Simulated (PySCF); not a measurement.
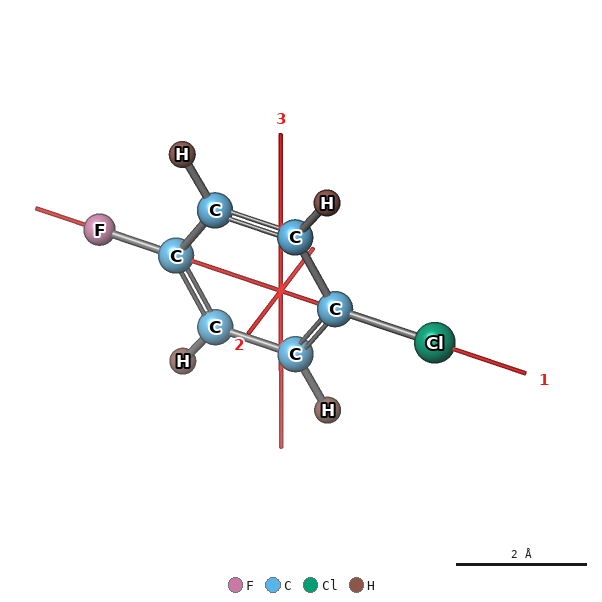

The three principal axes of inertia are drawn and numbered. Atoms fade into the background with distance from the viewer. The computed structure is the end point of a PBE0-D3(BJ)/def2-SVP optimisation. No frequency run is at hand to confirm it as a minimum. Masses are those of the most abundant isotopes; constants are for the rigid equilibrium geometry.

> Which line is the a axis (least moment of inertia), which b and which c?

a is line 1, b is line 3, c is line 2; the moments are 89.1, 529, 618 u Å².

> Classify the rotor and give the rotational constants (cm⁻¹).

An asymmetric top (C2v): A = 0.189, B = 0.0319, C = 0.0273 cm⁻¹. Ray's parameter κ is −0.94, close to the prolate limit.

Time and hardware: the PBE0-D3(BJ)/def2-SVP geometry optimisation behind this (12 atoms in its input) took 33 s on one thread (processor not recorded).
